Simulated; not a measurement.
# Electroresistance of NbB2/AlN/Mg, part 2 of 7

Both polarities of the barrier in NbB2/AlN/Mg, relaxed and compared. The lower electrode is NbB2 AlB2(0001), the upper one Mg hcp(0001); the barrier is AlN zinc blende(111) (whole bilayers). In the first transport cell, after relaxation, the nearest pair of electrode and barrier is B–N at 1.58 Å, along the normal, at the lower face and Mg–Al at 3.15 Å, at a slant, at the upper one. All share a net of side 3.11 Å, which strains the lower electrode by +0.0 %, the upper one by -2.5 % and the barrier by +0.0 %, against typed lattice constants near PBE's. The first steps treat the bulk electrodes alone.

PBE DFT, plane waves, PAW files (the session's first sound run).

So far: Set-up; The strained electrode, 3 atoms, electrode NbB2 AlB2(0001).

**3. Layer spacing of the electrode, 2 atoms, electrode Mg hcp(0001)**

System of this step: Mg. The structure is hexagonal, space group P6_3/mmc (No. 194). The conventional cell has a = 3.110 Å, b = 3.110 Å, c = 5.281 Å, α = 90.00°, β = 90.00°, γ = 120.00°. Nearest to Mg lie 12 Mg at 3.11 to 3.19 Å.

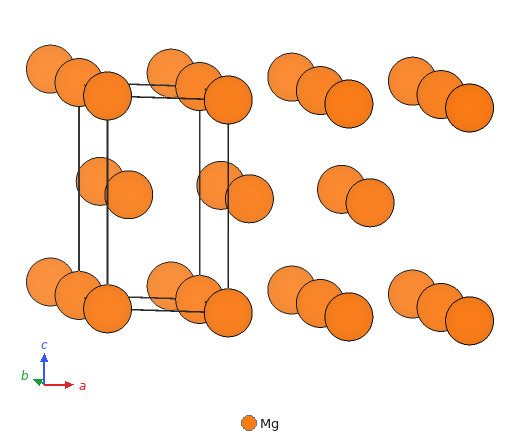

The cell of this step (magnesium orange). 3×2×1 cells are drawn. Some periodic images of atoms are drawn too.

The electrode is held to the junction's net and relaxed along the normal; its spacing is used for the ideal lead layers.

input.yaml

```yaml
crystal:
  lattice:
    - [3.11, 0.0, 0.0]
    - [-1.555, 2.6933390058, 0.0]
    - [0.0, 0.0, 5.2811097179]
  atoms:
    - { symbol: Mg, position: [0.0, 0.0, 0.0] }
    - { symbol: Mg, position: [0.3333333333, 0.6666666667, 0.5] }
kpoints:
  mp_grid: { grid: [12, 12, 6] }
scf:
  occupations: { method: fermi_dirac, width: 0.1 }
  max_iter: 150
hamiltonian:
  xc: pbe
relax:
  f_tol: 0.01
  max_steps: 40
  cell: { fix: [a, b, angles] }
```

On the command line:

```
$ dft run input.yaml --threads 4 --pin off --max-ram 12288MiB --backend cpu --events-out ev --progress --plain --runs-dir out
```

Numbers of over 12 decimals in the logs are rounded to 6 here.

Log:

```text
[...]
Crystal: 2 atoms, lattice volume = 44.236 Å³
Basis set: ecut = 420 eV, 881 PW (Γ), exchange–correlation on 48×48×72 points (8 copies of the dense FFT grid, shifted against one another)
Bands: 14, of which v1, the nominal top of the filled ones, is band 10 counted from 1 (9 counted from 0)
Symmetry: 24 space group operations
[...]
k-points: 76 of 864
[...]
SCF iter   1: F=—  HF=-3847.596517 eV  |F-HF|=—  |Δ(HF+E_count)|=         —  Δρ=7.47e-4  dr2=2.70e-4  ethr=1.77e-3  ⟨swp⟩=5.1  Hψ=5346  notcnv=0
[...]
SCF iter   6: F=-3847.596240 eV  HF=-3847.596240 eV  |F-HF|=9.38e-10  |Δ(HF+E_count)|=   2.06e-7  Δρ=4.40e-6  dr2=5.44e-9  ethr=5.00e-10  ⟨swp⟩=4.0  Hψ=3081  notcnv=0
SCF 1 converged in 6 iterations: F = -3847.596240 eV  dr2 = 5.44e-9
[...]
relax step   1: F+E_penalty+E_count = -3847.59624036 eV  Δ(F+E_penalty+E_count) = +0.000e0 eV  max|allowed force component| = 6.476e-17 eV/Å  Δτ_max = 0.0000 Å  P = +1.594 GPa  Ω = 44.236 Å³  fix = [a, b, alpha, beta, gamma]  reactions: a +2.801, b +2.801 GPa  (6 SCF iters, dr2 threshold 1.00e-7 eV, accepted)
Crystal: 2 atoms, lattice volume = 43.892 Å³
[...]
SCF iter   3: F=-3847.597531 eV  HF=-3847.597531 eV  |F-HF|=1.04e-9  |Δ(HF+E_count)|=   2.27e-6  Δρ=3.36e-6  dr2=4.12e-9  ethr=1.00e-9  ⟨swp⟩=3.9  Hψ=4131  notcnv=0
SCF 2 converged in 3 iterations: F = -3847.597531 eV  dr2 = 4.12e-9
relax step   2: F+E_penalty+E_count = -3847.59753105 eV  Δ(F+E_penalty+E_count) = -1.291e-3 eV  max|allowed force component| = 4.626e-18 eV/Å  Δτ_max = 0.0000 Å  P = +1.878 GPa  Ω = 43.892 Å³  energy of the carried Pulay correction = +7.449e-6 eV  fix = [a, b, alpha, beta, gamma]  reactions: a +2.995, b +2.995 GPa  (3 SCF iters, dr2 threshold 2.00e-7 eV, accepted)
Crystal: 2 atoms, lattice volume = 43.628 Å³
Basis set: ecut = 420 eV, 869 PW (Γ), exchange–correlation on 48×48×72 points (8 copies of the dense FFT grid, shifted against one another)
[...]
SCF iter   3: F=-3847.597770 eV  HF=-3847.597770 eV  |F-HF|=4.32e-10  |Δ(HF+E_count)|=   1.29e-6  Δρ=2.57e-6  dr2=2.46e-9  ethr=1.00e-9  ⟨swp⟩=3.8  Hψ=4117  notcnv=0
SCF 3 converged in 3 iterations: F = -3847.597770 eV  dr2 = 2.46e-9
relax step   3: F+E_penalty+E_count = -3847.59777001 eV  Δ(F+E_penalty+E_count) = -2.390e-4 eV  max|allowed force component| = 7.170e-17 eV/Å  Δτ_max = 0.0000 Å  P = +2.112 GPa  Ω = 43.628 Å³  energy of the carried Pulay correction = +1.320e-5 eV  fix = [a, b, alpha, beta, gamma]  reactions: a +3.125, b +3.125 GPa  (3 SCF iters, dr2 threshold 2.00e-7 eV, accepted)
[...]
relax step   4: F+E_penalty+E_count = -3847.59778148 eV  Δ(F+E_penalty+E_count) = -1.147e-5 eV  max|allowed force component| = 4.626e-18 eV/Å  Δτ_max = 0.0000 Å  P = +2.066 GPa  Ω = 43.679 Å³  energy of the carried Pulay correction = +1.209e-5 eV  fix = [a, b, alpha, beta, gamma]  reactions: a +3.102, b +3.102 GPa  (3 SCF iters, dr2 threshold 1.82e-8 eV, accepted)
[...]
SCF iter   4: F=-3847.597769 eV  HF=-3847.597769 eV  |F-HF|=1.82e-12  |Δ(HF+E_count)|=  1.66e-10  Δρ=6.78e-8  dr2=5.02e-13  ethr=1.00e-12  ⟨swp⟩=5.3  Hψ=3915  notcnv=0
SCF 5 converged in 4 iterations: F = -3847.597769 eV  dr2 = 5.02e-13
relax step   5: F+E_penalty+E_count = -3847.59776931 eV  Δ(F+E_penalty+E_count) = +1.217e-5 eV  max|allowed force component| = 2.082e-17 eV/Å  Δτ_max = 0.0000 Å  P = +2.066 GPa  Ω = 43.679 Å³  fix = [a, b, alpha, beta, gamma]  reactions: a +3.102, b +3.102 GPa  stress off target by 5.62e-3 GPa on what of the cell is left free  SCF on the basis re-selected at this cell (its energy is not comparable with the rows above)  (4 SCF iters)
basis re-selected at this cell: Δ(F+E_penalty+E_count) = +1.217e-5 eV, ΔP = +0.000 GPa vs the last step (what re-selecting the basis moved, of the pressure what is left beyond the Pulay correction that the steps carried, after the strain that the cell walked since its last selection, with what the two solves' SCF thresholds leave and, on support functions, any second-order correction that the steps lacked; it is no m [...]
SCF converged after 4 iterations
Free energy (F): -3847.597769 eV
[...]
Internal energy: -3847.569493 eV  (E = F + TS)
E sigma→0 (E₀):  -3847.583631 eV
Entropy (-TS):   -0.028276 eV (-14.138 meV/atom)
Fermi energy:    6.067414 eV
[...]
--- Stress (GPa, compression-positive) ---
        3.101640      -0.000000       0.000000
       -0.000000       3.101640       0.000000
        0.000000       0.000000      -0.005620
  P = ⅓ Tr σ = 2.0659 GPa (20.659 kbar)
--- Relaxed structure (4 steps of the walk, 4 accepted, 1 SCFs on fresh bases) ---
[...]
cell:  # Å, volume = 43.6794 Å³
    - [3.110000, 0, 0.0]
    - [-1.555000, 2.693339, 0.0]
    - [0.0, 0.0, 5.214652]
  atoms:
    - { symbol: Mg, position: [9.251858539620032e-18, -5.0885221963063406e-17, 0.0] }
    - { symbol: Mg, position: [0.333333, 0.666667, 0.500000] }
```

Run time: 2.2 s. Hardware: 4 threads of Intel Xeon Platinum 8223CL at 3.00GHz (Skylake/Cascade Lake), shared host; peak memory 0.37 GiB.

Relaxation path:

```
step  energy less that of the first step (eV)  largest force component (eV/Å)  pressure (GPa)  volume (Å³)
   1                                   0.0000                          0.0000            1.59        44.24
   2                                  -0.0013                          0.0000            1.88        43.89
   3                                  -0.0015                          0.0000            2.11        43.63
   4                                  -0.0015                          0.0000            2.07        43.68
  5*                                  -0.0015                          0.0000            2.07        43.68
```

Relaxation steps marked * repeat the geometry before them on a plane-wave basis chosen anew for their cell, so energy and pressure can jump there.

The run keeps the 24 symmetry operations that it works with, so distortions that break them were not tested.

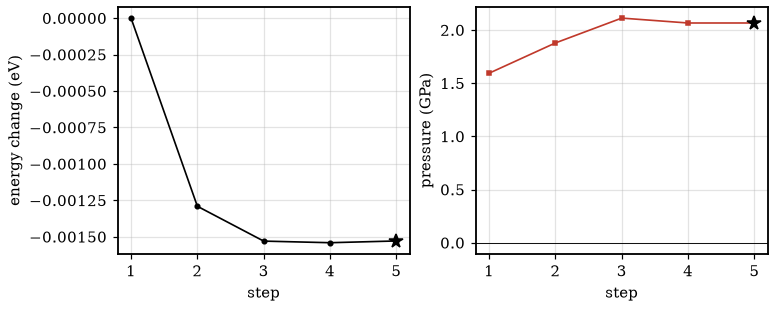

Energy and pressure along the relaxation. Stars mark steps on a basis chosen anew.

```
conventional cell, symmetrised  before  after  change
                         a (Å)   3.110  3.110  +0.0 %
                         b (Å)   3.110  3.110  +0.0 %
                         c (Å)   5.281  5.215  -1.3 %
              volume (Å³/atom)   22.12  21.84  -1.3 %
```

Final coordinates:

```xyz
2
Lattice="3.1100 0.0000 0.0000 -1.5550 2.6933 0.0000 0.0000 0.0000 5.2147" Properties=species:S:1:pos:R:3 pbc="T T T"
Mg    0.0000    0.0000    0.0000
Mg    0.0000    1.7956    2.6073
```

This step gave:

| Quantity | Value |
| --- | --- |
| free energy | -3847.5978 eV |
| Fermi energy | 6.067 eV |
| pressure | 2.066 GPa |

The cell shrank by 1.3 % in volume.

(Continued in part 3 of 7.)

[Logs are printed without paths, hosts, clocks, repeated set-up lines and the standing remarks that a program may print on its own settings, such as how far it seeks lower states.]

[Hosts, paths, dates, database ids (printed as entryN), source tags and the programs' standing remarks are cut or masked in the printed files.]
